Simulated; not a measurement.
# Os-Re-Os stack of (111) layers: phonons along a line and the smearing

Aim: see how the phonons of Os-Re-Os stack of (111) layers along the first symmetry line respond to the electronic smearing. The first relaxation steps of the session are not shown, so no cell shown is the starting entry, unless a step says so.

Main program and level: unnamed code; DFT PBE, scalar-relativistic, plane waves, PAW.

### Step 1. The cell after earlier relaxation steps

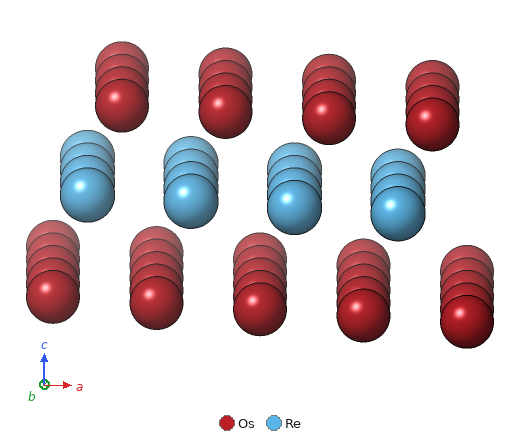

Start, viewed nearly edge on; osmium red, rhenium blue. 4×4×1 cells are drawn. Some periodic images of atoms are drawn too.

The cell holds 3 atoms: 2 Os and 1 Re. Its edges and angles: a = 2.703 Å, b = 2.703 Å, c = 32.781 Å, α = 90.0°, β = 90.0°, γ = 120.0°. Vacuum lies along c.

### Step 2. Relaxing tightly for phonons

Residual forces and stress shift phonon frequencies, so the cell is relaxed again, with tight thresholds and the mesh and smearing of this input. Earlier relaxation steps are not shown.

input.yaml reads:

```yaml
crystal:
  lattice:
    - [2.7031835741, -2.8378e-06, 0.0]
    - [-1.3515893294, 2.3410270651, 0.0]
    - [0.0, 0.0, 32.7808944788]
  atoms:
    - { symbol: Os, position: [0.0, 0.0, 0.1699939403] }
    - { symbol: Re, position: [0.3333333333, 0.6666666667, 0.2362725338] }
    - { symbol: Os, position: [0.6666666667, 0.3333333333, 0.3025511273] }
  periodic: [true, true, false]
kpoints:
  mp_grid: { grid: [12, 12, 1] }
hamiltonian:
  xc: pbe
scf:
  occupations: { method: methfessel_paxton, width: 0.2 }
output:
  forces: true
  stress: true
  eigenvalues: true
relax:
  adjacent_minimum: "off"
  f_tol: 0.001
  max_steps: 60
  cell: { stress_2d_tol: 0.002 }
```

The run is started by

```bash
> dft run input.yaml --threads 4 --pin off --max-ram 8192MiB --backend cpu --events-out ev --progress --plain --runs-dir out
```

Numbers of over 12 decimals in the logs are rounded to 6 here.

What it wrote:

```text
[the first part of the log is left out]
  E_vxc        = -869.564684  (∫ρ·V_xc dr)
  E_paw        = -26682.469096  (= ΣΔE_a)
  E_vpaw       = -562.352080  (= ΣTr[D̂ρ^β])
  E_aug_tail   = -0.000242  (compensation charges beyond the density's cutoff)
  E_ewald      = 90310.223130
  E_smearing   = -0.009137  (= −TS)
  E_closure    = -0.000000  (closes the sum)
  Σ components = -33635.046143   (vs F -33635.046143, Δ=0.00e0)
--- Forces (eV/Å), atoms counted from 1 ---
  atom   1  Os    -0.00000000     0.00000000     0.00004702
  atom   2  Re     0.00000000    -0.00000000     0.00000000
  atom   3  Os     0.00000000    -0.00000000    -0.00004702
  max |Σ_I F_I| component: 1.73e-18 eV/Å
--- 2D stress c σ (N/m, compression-positive) ---
       -0.001054       0.000000       0.000000
        0.000000      -0.001054      -0.000000
        0.000000      -0.000000      -0.000000
  P = ½ c Tr σ = -0.0011 N/m
--- Band table (eV; the first three rows and the last of 19) ---
  k-point 0: bands = ["-91.1590", "-91.1587", "-85.4669", "-50.6752", "-50.6120", "-50.1781", "-50.1781", "-50.1772", "-50.1772", "-47.4081", "-46.8035", "-46.8035", "-14.9163", "-12.9849", "-12.4779", "-8.0695", "-7.7646", "-7.6128", "-7.6128", "-7.2947", "-7.2947", "-7.1957", "-7.1957", "-6.0801", "-4.7210", "-4.4610", "-4.4610", "-4.3072", "-4.3072"]
  k-point 1: bands = ["-91.1545", "-91.1542", "-85.4604", "-50.6640", "-50.6053", "-50.2364", "-50.2356", "-50.1918", "-50.1907", "-47.3998", "-46.8801", "-46.8213", "-14.6228", "-12.6931", "-12.1785", "-8.3629", "-7.9048", "-7.8439", "-7.3727", "-7.3065", "-7.2142", "-7.1073", "-6.9463", "-6.4742", "-5.3261", "-4.7678", "-4.6283", "-4.1448", "-3.7299"]
  k-point 2: bands = ["-91.1421", "-91.1418", "-85.4425", "-50.6341", "-50.5873", "-50.3949", "-50.3913", "-50.2291", "-50.2276", "-47.3776", "-47.0857", "-46.8696", "-13.8277", "-11.9509", "-11.4051", "-8.9960", "-8.5713", "-8.1372", "-7.5552", "-7.3155", "-6.8092", "-6.8077", "-6.5737", "-6.2242", "-6.0271", "-5.0765", "-4.6973", "-4.0330", "-2.8146"]
  k-point 18: bands = ["-91.0826", "-91.0826", "-85.3564", "-50.7799", "-50.7607", "-50.7602", "-50.7602", "-50.4913", "-50.4913", "-47.5638", "-47.5638", "-47.2759", "-10.3142", "-10.3142", "-10.2350", "-9.1953", "-9.1953", "-8.0757", "-7.5598", "-7.5356", "-7.5356", "-7.5253", "-5.0918", "-5.0918", "-3.5295", "-3.5295", "-2.2870", "1.8618", "1.8618"]
--- Relaxed structure (4 steps of the walk, 4 accepted, 1 SCFs on fresh bases) ---
  F+E_penalty+E_count = -33635.04614289 eV   max|allowed force component| = 4.702e-5 eV/Å   (the final SCF, on the basis selected at the relaxed cell)
  cell:  # Å, volume = 207.4258 Å³
    - [2.703060, -2.837695327024442e-6, 0]
    - [-1.351528, 2.340920, 0]
    - [0, 0, 32.7808944788]
  atoms:
    - { symbol: Os, position: [0, 0, 0.169987] }
    - { symbol: Re, position: [0.333333, 0.666667, 0.236273] }
    - { symbol: Os, position: [0.666667, 0.333333, 0.302558] }
```

Wall time 4.3 s (4 threads of AMD EPYC 9R45, shared host); peak memory 0.65 GiB.

Little changed from the start: no atom moved by 0.005 Å and no cell edge by 0.1 %.

Numbers from this step:

```
metallic on mesh  : yes
gap on the k-mesh : 0 eV
```

### Step 3. Wavevectors along a line: Fermi–Dirac smearing of 0.1 eV

The smearing blurs the Fermi surface that screens the phonons; a Fermi–Dirac width is an electronic temperature.

input.yaml reads:

```yaml
crystal:
  lattice:
    - [2.7030601591, -2.8377e-06, 0.0]
    - [-1.351527622, 2.3409201846, 0.0]
    - [0.0, 0.0, 32.7808944788]
  atoms:
    - { symbol: Os, position: [0.0, 0.0, 0.1699865834] }
    - { symbol: Re, position: [0.3333333333, 0.6666666667, 0.2362725338] }
    - { symbol: Os, position: [0.6666666667, 0.3333333333, 0.3025584842] }
  periodic: [true, true, false]
kpoints:
  mp_grid: { grid: [18, 18, 1] }
hamiltonian:
  xc: pbe
scf:
  occupations: { method: fermi_dirac, width: 0.1 }
output:
  eigenvalues: true
phonons:
  method: dfpt
  qpoints:
    - [0, 0, 0]
    - [0.166666667, 0.0, 0.0]
    - [0.333333333, 0.0, 0.0]
    - [0.5, 0.0, 0.0]
```

What it wrote:

```text
Warning: crystal.symmetry: narrowed to the stabiliser of the run's FFT grids — unitary ops 12 → 6. A phonons.method: dfpt run fills in the rows of the dynamical matrix that it does not solve by its symmetry operations, which is exact only for operations that map its FFT grids onto themselves: filled in by any other, the frequencies could depend on the order in which like atoms are typed, or, by more than the grids' own error, on where the crystal sits among the grids' points. Excluded: 6 operations. The run can therefore solve more perturbations, solve them on more k-points, or both, and cost more. [rest of the remark cut]
The run solves and reports these wavevectors of phonons.qpoints, in the list's order, at another value: [0.166666667, 0.0, 0.0] as [0.166667, 0.0, 0.0], [0.333333333, 0.0, 0.0] as [0.333333, 0.0, 0.0].
[...]
Crystal: 3 atoms, lattice volume = 207.426 Å³
Basis set: ecut = 420 eV, 4123 PW (Γ), exchange–correlation on 40×40×450 points (8 copies of the dense FFT grid, shifted against one another)
Bands: 29, of which v1, the nominal top of the filled ones, is band 24 counted from 1 (23 counted from 0)
Symmetry: 12 space group operations
k-points: 37 of 324 (irreducible under 6 space group operations, time reversal used)
[...]
SCF iter   1: F=—  HF=-33635.101455 eV  |F-HF|=—  |Δ(HF+E_count)|=         —  Δρ=5.11e-3  dr2=2.88e-1  ethr=1.77e-3  ⟨swp⟩=14.3  Hψ=18689  notcnv=0  defer=29
automatic band count: the SCF goes on with 34 bands, as 29 were too few: they end inside the smearing window of the response
[...]
SCF iter   2: F=—  HF=-33635.092942 eV  |F-HF|=—  |Δ(HF+E_count)|=   8.51e-3  Δρ=2.38e-3  dr2=6.63e-2  ethr=6.13e-4  ⟨swp⟩=3.9  Hψ=2987  notcnv=0  defer=76
[...]
SCF iter  10: F=-33635.087197 eV  HF=-33635.087197 eV  |F-HF|=8.73e-11  |Δ(HF+E_count)|=  4.95e-10  Δρ=2.05e-8  dr2=7.60e-13  ethr=1.00e-12  ⟨swp⟩=26.3  Hψ=11096  notcnv=0
SCF 1 converged in 10 iterations: F = -33635.087197 eV  dr2 = 7.60e-13
[...]
NSCF: frozen V_eff on 37 k-points
WARN: eigensolver did not converge (k=24): 1 band(s) unlocked after 3 eigensolves, warm-restarted (20 sweeps on the last) at ethr=1.98e-12 eV (storage-precision floor; scheduled 1.00e-12 eV) (lowest unlocked band 33, counted from 0; max residual 7.17e-6 eV among the unlocked bands, 7.17e-6 eV over every band; other slots of this pass that fall short are told together in one closing line; warning suppressed until the next SCF loop or pass starts)
[...]
DFPT response loops at q = (0, 0, 0) (fractional): preconditioner auto → none (partly filled bands, converged f_vac=0.738); β = 0.50; Broyden in place of MSR1
[...]
SCF converged after 10 iterations
Free energy (F): -33635.087197 eV
[...]
Internal energy: -33634.992803 eV  (E = F + TS)
E sigma→0 (E₀):  -33635.040000 eV
Entropy (-TS):   -0.094394 eV (-31.465 meV/atom)
Fermi energy:    -5.161474 eV
[...]
--- Band table (eV; the first three rows and the last of 37) ---
  k-point 0: bands = [... 20 lower, -7.2716, -7.1785, -7.1785, -6.0603, -4.6999, -4.4376, -4.4376, -4.2881, ... 6 higher]
  k-point 1: bands = [... 20 lower, -7.2082, -7.1864, -7.0672, -6.2597, -5.0289, -4.6170, -4.5430, -4.1773, ... 6 higher]
  k-point 2: bands = [... 20 lower, -7.1646, -6.9463, -6.7383, -6.6553, -5.5822, -4.8721, -4.6542, -4.0846, ... 6 higher]
  k-point 36: bands = [... 20 lower, -7.5171, -7.5067, -5.0693, -5.0693, -3.5093, -3.5093, -2.2619, 1.8826, ... 6 higher]
  ° read free of the cell's end (the report's vacuum.weakly_bound_levels)
--- Phonons (Γ-DFPT): 6 representative perturbations + reference (Σ response iterations 31) ---
  ASR residual: 1.288e-3 → 0.000e0 eV/Å²; symmetrization residual: 1.264e-4 eV/Å²
  The last average, over the group as it would stand without the narrowing to the FFT grids, took up to 5.302e-6 eV/Å² of the zone centre's force constants
  ASR residual per site (eV/Å²): 8.69e-4 1.29e-3 8.56e-4
  Γ frequencies (cm⁻¹): 0.00 0.00 0.00 80.90 80.90 123.99 123.99 145.93 193.11
  non-analytic LO–TO correction: not included (Born effective charges unavailable; polar crystals: no LO–TO splitting at Γ)
--- Phonons (arbitrary-q DFPT): 4 explicit q-points ---
  q = [0, 0, 0] (of the zone-centre solve; hermiticity 8.62e-6, symmetrization 3.69e-6, taken by the last average 3.09e-7): -0.00 0.00 0.00 80.90 80.90 123.99 123.99 145.93 193.11
  q = [0.166667, 0, 0] (6 solved perturbations in 1485 linear systems a pass and spin channel, the states on 324 of 324 k-point pairs; hermiticity 4.56e-6, symmetrization 7.48e-10, taken by the last average 5.14e-7): 49.13 73.15 99.19 113.74 121.24 128.03 134.50 160.08 187.26
[...]
sum rule: each row above includes the acoustic sum rule's correction from the zone centre's row sums; it moved no ω² by more than (1.37 cm⁻¹)²
```

Wall time 5 min (4 threads); peak memory 4 GiB.

The column dr2 measures how far the density is from self-consistency, as an energy; F and HF (Harris–Foulkes) agree once it is small.

Each wavevector solved by linear response. The frequency by |q| along the line; 7 of 9 lines:

| \|q\| along the line (Å⁻¹) | mode 1 (cm⁻¹) | mode 2 (cm⁻¹) | mode 3 (cm⁻¹) | mode 4 (cm⁻¹) | mode 5 (cm⁻¹) | mode 6 (cm⁻¹) | mode 7 (cm⁻¹) |
| --- | --- | --- | --- | --- | --- | --- | --- |
| 0.000 | 0 | 0 | 0 | 80.9 | 80.9 | 124 | 124 |
| 0.447 | 49.1 | 73.2 | 99.2 | 114 | 121 | 128 | 134 |
| 0.895 | 97.6 | 107 | 115 | 129 | 130 | 156 | 161 |
| 1.342 | 92.5 | 109 | 110 | 114 | 126 | 138 | 149 |

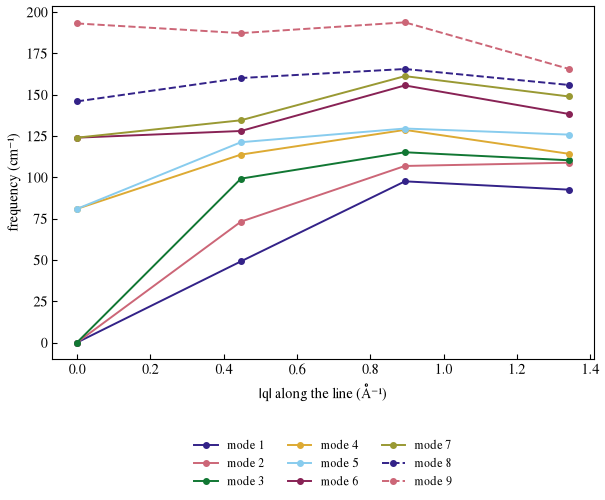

Frequency, plotted against |q| along the line.

### Step 4. Phonons along a line: Fermi–Dirac smearing of 0.25 eV

Each wavevector is solved by itself, so no interpolation smooths a dip of the branch.

Changes to input.yaml since step 3:

```diff
@@ -15,3 +15,3 @@
 scf:
-  occupations: { method: fermi_dirac, width: 0.1 }
+  occupations: { method: fermi_dirac, width: 0.25 }
 output:
```

Wider smearing eases the sum over k-points of a metal but moves the result away from its zero-temperature value.

What it wrote:

```text
[...]
band count auto-derived: 32 (N_el = 47.0; filled up to band 24; 29 by the electrons, moments and atoms)
[...]
Crystal: 3 atoms, lattice volume = 207.426 Å³
Basis set: ecut = 420 eV, 4123 PW (Γ), exchange–correlation on 40×40×450 points (8 copies of the dense FFT grid, shifted against one another)
Bands: 32, of which v1, the nominal top of the filled ones, is band 24 counted from 1 (23 counted from 0)
Symmetry: 12 space group operations
k-points: 37 of 324 (irreducible under 6 space group operations, time reversal used)
[...]
SCF iter   1: F=—  HF=-33635.354857 eV  |F-HF|=—  |Δ(HF+E_count)|=         —  Δρ=5.33e-3  dr2=3.74e-1  ethr=1.77e-3  ⟨swp⟩=13.0  Hψ=8918  notcnv=0
[...]
SCF iter  10: F=-33635.337450 eV  HF=-33635.337450 eV  |F-HF|=4.37e-11  |Δ(HF+E_count)|=   2.72e-9  Δρ=2.72e-8  dr2=1.22e-12  ethr=1.00e-12  ⟨swp⟩=18.6  Hψ=10091  notcnv=0
SCF 1 converged in 10 iterations: F = -33635.337450 eV  dr2 = 1.22e-12
[...]
SCF converged after 10 iterations
Free energy (F): -33635.337450 eV
[...]
Internal energy: -33634.748055 eV  (E = F + TS)
E sigma→0 (E₀):  -33635.042753 eV
Entropy (-TS):   -0.589395 eV (-196.465 meV/atom)
Fermi energy:    -5.125692 eV
[...]
--- Band table (eV; the first three rows and the last of 37) ---
  k-point 0: bands = [... 20 lower, -7.2717, -7.1878, -7.1878, -6.0825, -4.7203, -4.4461, -4.4461, -4.3177, ... 4 higher]
  k-point 1: bands = [... 20 lower, -7.2173, -7.1866, -7.0764, -6.2836, -5.0488, -4.6318, -4.5529, -4.2002, ... 4 higher]
  k-point 2: bands = [... 20 lower, -7.1743, -6.9465, -6.7475, -6.6823, -5.6005, -4.8877, -4.6629, -4.1051, ... 4 higher]
  k-point 36: bands = [... 20 lower, -7.5325, -7.5257, -5.0750, -5.0750, -3.5295, -3.5295, -2.2578, 1.8666, ... 4 higher]
[...]
ASR residual: 2.176e-3 → 0.000e0 eV/Å²; symmetrization residual: 1.435e-4 eV/Å²
[...]
ASR residual per site (eV/Å²): 1.49e-3 2.18e-3 1.48e-3
  Γ frequencies (cm⁻¹): 0.00 0.00 0.00 77.58 77.58 111.54 111.54 144.63 188.47
[...]
--- Phonons (arbitrary-q DFPT): 4 explicit q-points ---
[...]
```

Elapsed: 5.4 min, on 4 threads; peak memory 3.9 GiB.

Each wavevector solved by linear response. Frequency against |q| along the line; 7 of 9 lines:

| \|q\| along the line (Å⁻¹) | mode 1 (cm⁻¹) | mode 2 (cm⁻¹) | mode 3 (cm⁻¹) | mode 4 (cm⁻¹) | mode 5 (cm⁻¹) | mode 6 (cm⁻¹) | mode 7 (cm⁻¹) |
| --- | --- | --- | --- | --- | --- | --- | --- |
| 0.000 | 0 | 0 | 0 | 77.6 | 77.6 | 112 | 112 |
| 0.447 | 47.9 | 71.5 | 98.1 | 113 | 116 | 127 | 133 |
| 0.895 | 94.5 | 106 | 115 | 128 | 130 | 158 | 163 |
| 1.342 | 95.4 | 110 | 113 | 122 | 122 | 144 | 151 |

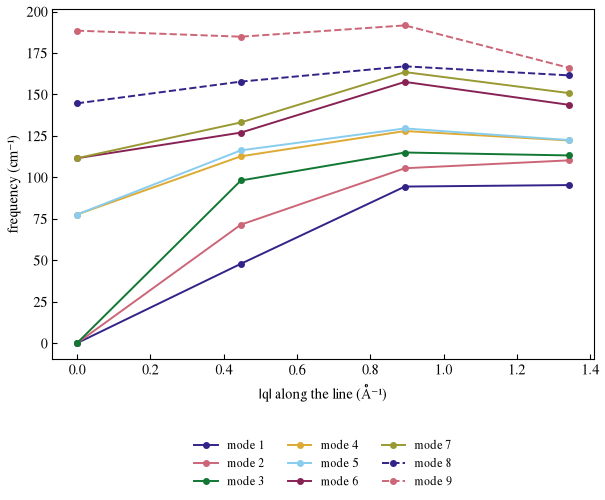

Frequency, plotted against |q| along the line.

Against step 3 (now smearing width 0.25 eV), the free energy moves by -83.4 meV an atom.

### Step 5. Wavevectors along a line: Fermi–Dirac smearing of 0.04 eV

Each wavevector is solved by itself, so no interpolation smooths a dip of the branch.

Changes to input.yaml since step 4:

```diff
@@ -15,3 +15,3 @@
 scf:
-  occupations: { method: fermi_dirac, width: 0.25 }
+  occupations: { method: fermi_dirac, width: 0.04 }
 output:
```

Narrower smearing comes nearer the zero-temperature value but asks more of the mesh.

What it wrote:

```text
[...]
Crystal: 3 atoms, lattice volume = 207.426 Å³
Basis set: ecut = 420 eV, 4123 PW (Γ), exchange–correlation on 40×40×450 points (8 copies of the dense FFT grid, shifted against one another)
Bands: 29, of which v1, the nominal top of the filled ones, is band 24 counted from 1 (23 counted from 0)
Symmetry: 12 space group operations
k-points: 37 of 324 (irreducible under 6 space group operations, time reversal used)
[...]
SCF iter   1: F=—  HF=-33635.064414 eV  |F-HF|=—  |Δ(HF+E_count)|=         —  Δρ=5.06e-3  dr2=2.50e-1  ethr=1.77e-3  ⟨swp⟩=15.0  Hψ=8585  notcnv=0
[...]
SCF iter  11: F=-33635.050685 eV  HF=-33635.050685 eV  |F-HF|=2.33e-10  |Δ(HF+E_count)|=  1.31e-10  Δρ=1.04e-8  dr2=1.47e-13  ethr=1.00e-12  ⟨swp⟩=9.3  Hψ=6551  notcnv=0
SCF 1 converged in 11 iterations: F = -33635.050685 eV  dr2 = 1.47e-13
[...]
SCF converged after 11 iterations
Free energy (F): -33635.050685 eV
[...]
Internal energy: -33635.039422 eV  (E = F + TS)
E sigma→0 (E₀):  -33635.045053 eV
Entropy (-TS):   -0.011264 eV (-3.755 meV/atom)
Fermi energy:    -5.175672 eV
[...]
--- Band table (eV; the first three rows and the last of 37) ---
  k-point 0: bands = [... 20 lower, -7.2682, -7.1709, -7.1709, -6.0489, -4.6893, -4.4303, -4.4303, -4.2735, ... 1 higher]
  k-point 1: bands = [... 20 lower, -7.2007, -7.1830, -7.0595, -6.2476, -5.0184, -4.6076, -4.5352, -4.1650, ... 1 higher]
  k-point 2: bands = [... 20 lower, -7.1571, -6.9431, -6.7306, -6.6423, -5.5723, -4.8624, -4.6469, -4.0733, ... 1 higher]
  k-point 36: bands = [... 20 lower, -7.5076, -7.4956, -5.0637, -5.0637, -3.4983, -3.4983, -2.2585, 1.8923, ... 1 higher]
[...]
ASR residual: 1.084e-4 → 0.000e0 eV/Å²; symmetrization residual: 1.119e-4 eV/Å²
[...]
ASR residual per site (eV/Å²): 7.05e-5 1.08e-4 7.51e-5
  Γ frequencies (cm⁻¹): 0.00 0.00 0.00 83.02 83.02 130.30 130.30 152.76 196.05
[...]
--- Phonons (arbitrary-q DFPT): 4 explicit q-points ---
[...]
```

Run time: 4.8 min. Hardware: 4 threads; peak memory 3.6 GiB; 19 min of CPU time.

Each wavevector solved by linear response. Table of frequency by |q| along the line; 7 of 9 lines:

| \|q\| along the line (Å⁻¹) | mode 1 (cm⁻¹) | mode 2 (cm⁻¹) | mode 3 (cm⁻¹) | mode 4 (cm⁻¹) | mode 5 (cm⁻¹) | mode 6 (cm⁻¹) | mode 7 (cm⁻¹) |
| --- | --- | --- | --- | --- | --- | --- | --- |
| 0.000 | 0 | 0 | 0 | 83.0 | 83.0 | 130 | 130 |
| 0.447 | 49.5 | 74.3 | 101 | 115 | 124 | 130 | 137 |
| 0.895 | 98.6 | 107 | 117 | 128 | 132 | 155 | 161 |
| 1.342 | 95.0 | 109 | 109 | 117 | 130 | 137 | 155 |

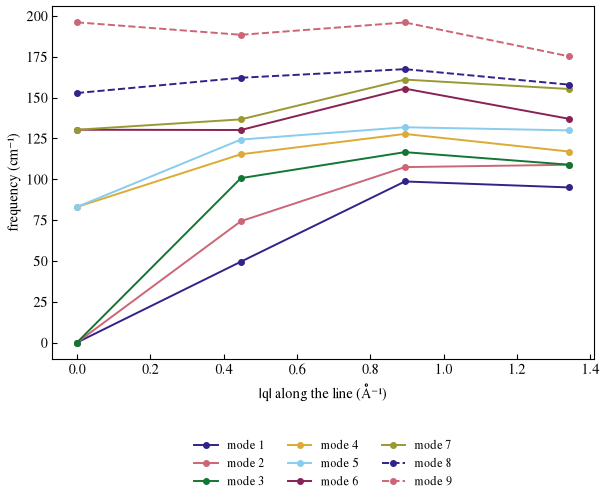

Frequency against |q| along the line.

Against step 3 (now smearing width 0.04 eV), the free energy moves by +12.2 meV an atom.

[end of part 1 of 2]

[Logs are printed without paths, hosts, clocks, repeated set-up lines and the standing remarks that a program may print on its own settings, such as how far it seeks lower states.]

[Hosts, paths, dates, database ids (printed as entryN), source tags and the programs' standing remarks are cut or masked in the printed files.]
